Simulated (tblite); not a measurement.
## C₇H₁₀NOP: geometry relaxation

- system: C₇H₁₀NOP
- method: GFN2-xTB geometry optimisation, gas phase (tblite 0.8.0)

It belongs to a series of runs on one base structure; here: phosphine turned into its imine (P=NH).

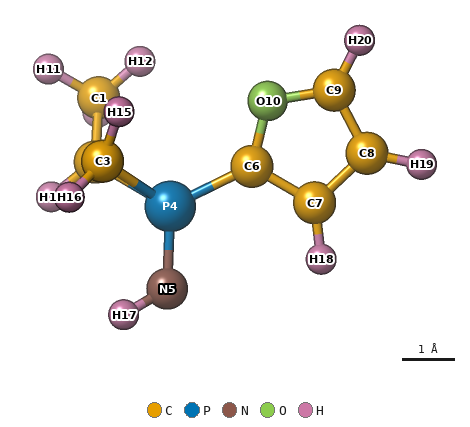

*The input geometry (ball-and-stick view, seen at a tilt; atoms are numbered from 1 in the order of the input).*

**Input file**
```
{"job": {"kind": "relax", "xc": "GFN2-xTB", "basis": "xTB"}, "charge": 0, "multiplicity": 1}
C     -2.261600     1.000400    -0.852300
C     -1.981500    -0.343400    -0.293800
C     -1.527500    -0.535400     1.149500
P     -0.334000    -1.009500    -0.157200
N     -0.167700    -2.567700    -0.448200
C      1.112700    -0.003000    -0.163200
C      2.390000    -0.477700    -0.490800
C      3.260600     0.611900    -0.378200
C      2.480500     1.680600    -0.000300
O      1.249000     1.265500     0.114100
H     -3.232800     1.333900    -0.358700
H     -1.538400     1.784900    -0.627000
H     -2.467400     0.892500    -1.948400
H     -2.771200    -1.099300    -0.560500
H     -1.254100     0.376300     1.740600
H     -1.927200    -1.414600     1.706800
H     -0.847600    -3.248400    -0.098300
H      2.655200    -1.508100    -0.768500
H      4.319700     0.581000    -0.564300
H      2.838100     2.690600     0.176300
```

The first line tells a small driver script what to run in tblite; the rest is the geometry in Å.

Hardware: 1 CPU thread, shared host.

Launched with:
```bash
OMP_NUM_THREADS=1 python <driver script> task.json out
```

**The program's output**
```
step      E/eV     max force
  0    -802.45961    3.817
  1    -802.94596    2.111
  2    -803.05022    1.049
  3    -803.13552    0.750
  4    -803.20323    0.740
  5    -803.24188    0.505
  6    -803.27034    0.399
  7    -803.29357    0.465
  8    -803.31869    0.499
  9    -803.34042    0.457
 10    -803.35747    0.334
 11    -803.36891    0.258
 12    -803.37797    0.257
 13    -803.38704    0.301
 14    -803.39654    0.300
 15    -803.40515    0.202
 16    -803.41186    0.229
 17    -803.41717    0.185
 18    -803.42189    0.179
 19    -803.42589    0.144
 20    -803.42860    0.124
 21    -803.43020    0.088
 22    -803.43156    0.098
 23    -803.43327    0.111
 24    -803.43519    0.121
 25    -803.43713    0.116
 26    -803.43915    0.115
 27    -803.44131    0.143
 28    -803.44325    0.127
 29    -803.44456    0.083
 30    -803.44539    0.069
 31    -803.44636    0.085
 32    -803.44782    0.129
 33    -803.44966    0.128
 34    -803.45148    0.095
 35    -803.45306    0.095
 36    -803.45459    0.095
 37    -803.45628    0.118
 38    -803.45794    0.094
 39    -803.45939    0.086
 40    -803.46084    0.096
 41    -803.46264    0.113
 42    -803.46462    0.121
 43    -803.46623    0.098
 44    -803.46735    0.087
 45    -803.46829    0.081
 46    -803.46938    0.079
 47    -803.47041    0.068
 48    -803.47101    0.043
 49    -803.47129    0.037
 50    -803.47146    0.031
 51    -803.47164    0.038
 52    -803.47182    0.033
 53    -803.47197    0.027
 54    -803.47207    0.026
 55    -803.47216    0.023
 56    -803.47228    0.029
 57    -803.47241    0.028
 58    -803.47254    0.025
 59    -803.47264    0.022
 60    -803.47274    0.024
 61    -803.47287    0.026
 62    -803.47305    0.042
 63    -803.47325    0.050
 64    -803.47341    0.037
 65    -803.47352    0.019
 66    -803.47359    0.017
 67    -803.47365    0.024
 68    -803.47373    0.030
 69    -803.47383    0.027
 70    -803.47396    0.030
 71    -803.47410    0.029
 72    -803.47424    0.026
 73    -803.47436    0.027
 74    -803.47445    0.020
 75    -803.47453    0.017
 76    -803.47460    0.018
 77    -803.47468    0.019
 78    -803.47474    0.016
 79    -803.47479    0.019
 80    -803.47484    0.018
 81    -803.47488    0.015
 82    -803.47494    0.018
 83    -803.47501    0.018
 84    -803.47507    0.017
 85    -803.47511    0.014
 86    -803.47514    0.014
 87    -803.47517    0.014
 88    -803.47519    0.013
 89    -803.47523    0.017
 90    -803.47527    0.017
 91    -803.47532    0.014
 92    -803.47535    0.013
 93    -803.47538    0.011
 94    -803.47541    0.013
 95    -803.47544    0.017
 96    -803.47549    0.017
 97    -803.47555    0.020
 98    -803.47560    0.018
 99    -803.47563    0.014
100    -803.47567    0.014
101    -803.47570    0.010
102    -803.47572    0.009
```

**Trajectory as extended XYZ (Å, eV, eV/Å), 5 of the 103 frames kept, from step=0 to step=102**
```
20
Properties=species:S:1:pos:R:3:forces:R:3 step=0 energy=-802.45961
C    -2.2616    1.0004   -0.8523   -2.2640   0.8450  -0.0070
C    -1.9815   -0.3434   -0.2938   -1.2410  -0.0020  -0.5900
C    -1.5275   -0.5354    1.1495    0.9230   0.5270   1.4140
P    -0.3340   -1.0095   -0.1572   -0.5810  -3.7250   0.5990
N    -0.1677   -2.5677   -0.4482    1.0820   0.8430  -0.1740
C     1.1127   -0.0030   -0.1632    2.2530  -1.5390  -0.9630
C     2.3900   -0.4777   -0.4908   -0.3240  -1.1750  -0.2190
C     3.2606    0.6119   -0.3782    0.2150  -0.1260  -0.0730
C     2.4805    1.6806   -0.0003    1.9630  -0.4660  -0.4000
O     1.2490    1.2655    0.1141   -2.6730   2.4880   0.9140
H    -3.2328    1.3339   -0.3587    0.8390  -0.0430  -0.7080
H    -1.5384    1.7849   -0.6270    0.1560  -0.4070  -0.2060
H    -2.4674    0.8925   -1.9484    0.3720   0.4120   0.9090
H    -2.7712   -1.0993   -0.5605    0.8760   0.6110  -0.0800
H    -1.2541    0.3763    1.7406   -0.7310  -0.9210  -0.4070
H    -1.9272   -1.4146    1.7068    0.1680   1.0730  -0.3160
H    -0.8476   -3.2484   -0.0983    0.2190   0.9600  -0.0440
H     2.6552   -1.5081   -0.7685   -0.3350   0.8280   0.2180
H     4.3197    0.5810   -0.5643   -0.1690   0.1220   0.0630
H     2.8381    2.6906    0.1763   -0.7480  -0.3030   0.0720
20
Properties=species:S:1:pos:R:3:forces:R:3 step=26 energy=-803.43915
C    -2.2606    1.0589   -0.8135    0.0040  -0.0710   0.0260
C    -1.9553   -0.3319   -0.3168   -0.0070  -0.0250   0.0840
C    -1.5060   -0.4799    1.1746    0.0630  -0.0130   0.0130
P    -0.3354   -1.1660   -0.0618    0.0270   0.0330   0.0800
N     0.1408   -2.6255   -0.3453   -0.1010   0.0540  -0.0050
C     1.1085   -0.1320   -0.1937   -0.0080  -0.0240  -0.0060
C     2.3699   -0.5553   -0.5181   -0.0090  -0.0030  -0.0060
C     3.1987    0.5807   -0.4051   -0.0280   0.0190   0.0060
C     2.3825    1.6023   -0.0234   -0.0510   0.0140  -0.0130
O     1.1142    1.1837    0.1090   -0.0320  -0.0500  -0.0080
H    -3.1839    1.4013   -0.3436    0.0210   0.0520   0.0050
H    -1.4620    1.7524   -0.5556   -0.0140  -0.0590  -0.0600
H    -2.4121    1.0612   -1.8917    0.0840   0.0340   0.0070
H    -2.7293   -1.0531   -0.5831    0.0190   0.0140  -0.0540
H    -1.2738    0.4610    1.6590    0.0280  -0.0560  -0.0070
H    -2.0896   -1.1405    1.8096    0.0300   0.0490  -0.0770
H    -0.5876   -3.3262   -0.3234    0.0250   0.0240   0.0020
H     2.6400   -1.5515   -0.7981   -0.0110  -0.0060   0.0130
H     4.2554    0.6329   -0.5720   -0.0210  -0.0030  -0.0210
H     2.5804    2.6382    0.1705   -0.0190   0.0170   0.0220
20
Properties=species:S:1:pos:R:3:forces:R:3 step=51 energy=-803.47164
C    -2.0880    1.0719   -0.8211   -0.0020  -0.0010   0.0040
C    -1.9242   -0.3259   -0.2825   -0.0090   0.0060  -0.0180
C    -1.4905   -0.5043    1.2096    0.0000  -0.0050  -0.0080
P    -0.3585   -1.2460   -0.0250   -0.0050  -0.0040   0.0060
N     0.0845   -2.7071   -0.3416    0.0180   0.0140   0.0060
C     1.0683   -0.1990   -0.1677   -0.0070   0.0030  -0.0010
C     2.3414   -0.5413   -0.5310    0.0010   0.0060  -0.0040
C     3.0966    0.6481   -0.4421    0.0050   0.0110   0.0000
C     2.2292    1.6159   -0.0348   -0.0070   0.0030   0.0090
O     0.9982    1.1137    0.1370   -0.0030   0.0000   0.0070
H    -2.9864    1.5233   -0.3979    0.0160   0.0120  -0.0080
H    -1.2336    1.6919   -0.5611   -0.0150  -0.0160  -0.0010
H    -2.1895    1.0542   -1.9055    0.0070   0.0170   0.0180
H    -2.7512   -0.9802   -0.5579    0.0050  -0.0130  -0.0060
H    -1.1890    0.4076    1.7080   -0.0160   0.0040  -0.0070
H    -2.1259   -1.1280    1.8265    0.0020  -0.0080   0.0070
H    -0.6525   -3.3961   -0.3359   -0.0270  -0.0220   0.0150
H     2.6643   -1.5203   -0.8154    0.0140  -0.0040  -0.0070
H     4.1401    0.7703   -0.6455    0.0160  -0.0090  -0.0190
H     2.3617    2.6620    0.1615    0.0060   0.0060   0.0030
20
Properties=species:S:1:pos:R:3:forces:R:3 step=76 energy=-803.47460
C    -2.0609    1.0754   -0.8185    0.0010   0.0120  -0.0030
C    -1.9155   -0.3323   -0.3016   -0.0070   0.0060  -0.0130
C    -1.5160   -0.5129    1.1997    0.0070  -0.0040   0.0020
P    -0.3550   -1.2524   -0.0057   -0.0020   0.0010   0.0180
N     0.0812   -2.7213   -0.2960    0.0050   0.0120  -0.0050
C     1.0714   -0.2041   -0.1538    0.0040  -0.0060   0.0010
C     2.3362   -0.5324   -0.5582    0.0070   0.0100   0.0030
C     3.0869    0.6605   -0.4704    0.0000   0.0060  -0.0030
C     2.2257    1.6165   -0.0229   -0.0050  -0.0030  -0.0050
O     1.0025    1.1037    0.1735    0.0080  -0.0110   0.0040
H    -2.9556    1.5309   -0.3927   -0.0040   0.0030  -0.0080
H    -1.2025    1.6794   -0.5372    0.0030   0.0010   0.0000
H    -2.1518    1.0863   -1.9033    0.0010  -0.0140   0.0000
H    -2.7355   -0.9834   -0.6021   -0.0170   0.0000  -0.0050
H    -1.2396    0.4016    1.7070   -0.0040   0.0000   0.0040
H    -2.1572   -1.1483    1.7990    0.0050  -0.0030   0.0080
H    -0.6607   -3.4052   -0.2519    0.0050  -0.0030  -0.0020
H     2.6610   -1.5036   -0.8681   -0.0070   0.0110   0.0030
H     4.1238    0.7911   -0.7041   -0.0060  -0.0050  -0.0060
H     2.3565    2.6611    0.1848    0.0070  -0.0130   0.0050
20
Properties=species:S:1:pos:R:3:forces:R:3 step=102 energy=-803.47572
C    -2.0438    1.0697   -0.8286    0.0010   0.0000   0.0030
C    -1.9164   -0.3357   -0.3000   -0.0010   0.0010  -0.0030
C    -1.5337   -0.5128    1.2072    0.0010   0.0030  -0.0040
P    -0.3562   -1.2501    0.0171   -0.0010  -0.0010   0.0000
N     0.0939   -2.7153   -0.2695   -0.0010  -0.0020  -0.0020
C     1.0674   -0.1984   -0.1342    0.0020  -0.0040   0.0070
C     2.3185   -0.5226   -0.5822    0.0030  -0.0010  -0.0010
C     3.0764    0.6653   -0.4949   -0.0010  -0.0010   0.0020
C     2.2326    1.6148   -0.0027    0.0020  -0.0010   0.0070
O     1.0138    1.1026    0.2212    0.0010   0.0000  -0.0060
H    -2.9461    1.5337   -0.4287    0.0010   0.0000  -0.0050
H    -1.1882    1.6705   -0.5316   -0.0040   0.0050  -0.0020
H    -2.1084    1.0707   -1.9156    0.0000  -0.0030   0.0080
H    -2.7375   -0.9818   -0.6088    0.0000  -0.0050   0.0000
H    -1.2710    0.4024    1.7203    0.0020   0.0030  -0.0010
H    -2.1768   -1.1546    1.7979    0.0040   0.0030  -0.0010
H    -0.6413   -3.4070   -0.2369   -0.0010   0.0000   0.0020
H     2.6295   -1.4895   -0.9176   -0.0010   0.0000  -0.0060
H     4.1057    0.7955   -0.7598   -0.0050   0.0030   0.0000
H     2.3765    2.6532    0.2250   -0.0020  -0.0020   0.0020
```

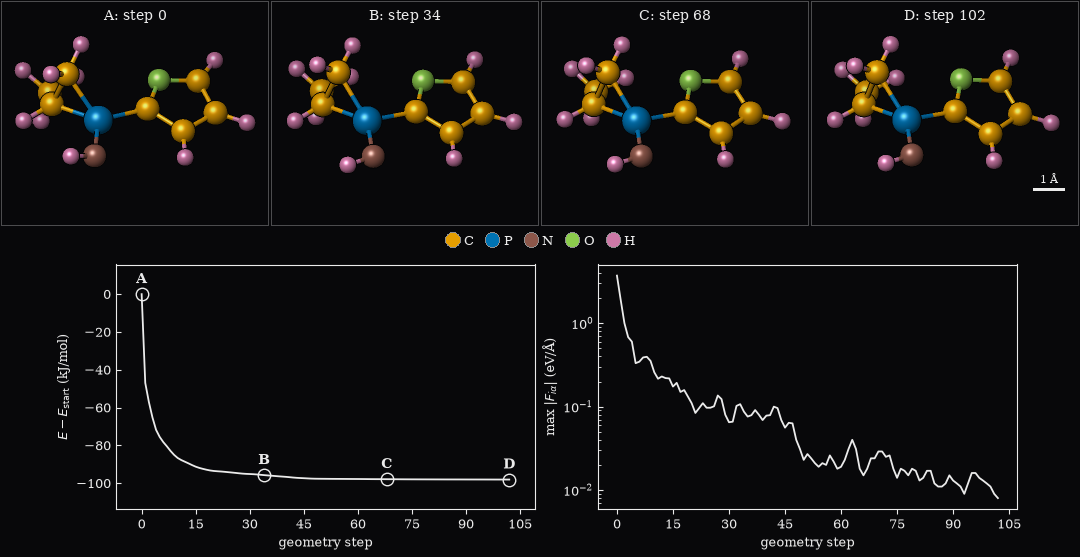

*Frames of the relaxation (ball-and-stick view, seen at a tilt) above the curves, on which the letters mark them (steps are counted from 0).*

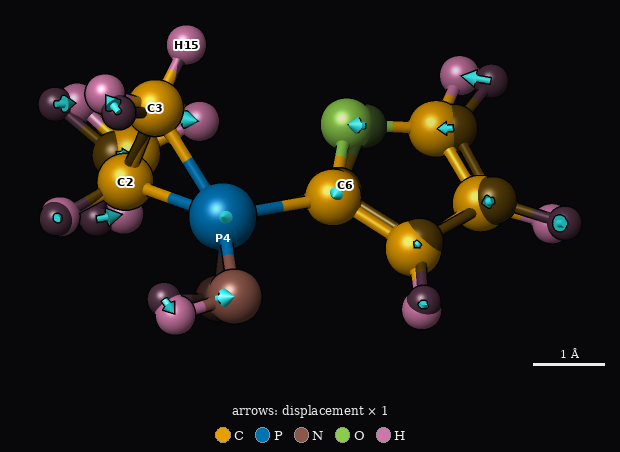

*Start (faint) and end (solid) with the displacements as teal arrows, at true length (ball-and-stick view, seen at a tilt). The two geometries are laid on each other by the best rigid fit.*

Over 102 geometry steps the energy falls by 98.0 kJ/mol. The largest force component goes from 3.7 to 0.008 eV/Å. The atom that moves furthest after the best rigid fit is H20 (0.46 Å). By element the largest moves are H 0.46 Å, N 0.35 Å, O 0.30 Å, P 0.30 Å, C 0.26 Å. Distances before and after: C2–P4 1.782 → 1.836 Å, C1–H11 1.139 → 1.091 Å, C6–O10 1.306 → 1.350 Å, C2–C3 1.525 → 1.565 Å. Among the angles that change: C2–P4–N5 116.6° → 133.0°, C2–P4–C6 123.0° → 111.8°, N5–P4–C6 118.2° → 108.0°. (Atoms are counted from 1 in the order of the input.)

**Key numbers**

- outcome: converged
- total energy: −803.4757 eV
- wall time: 0.7 s
- peak memory: 0.18 GiB

Hardware: one thread of Arm Neoverse V2. The machine was shared with other jobs.
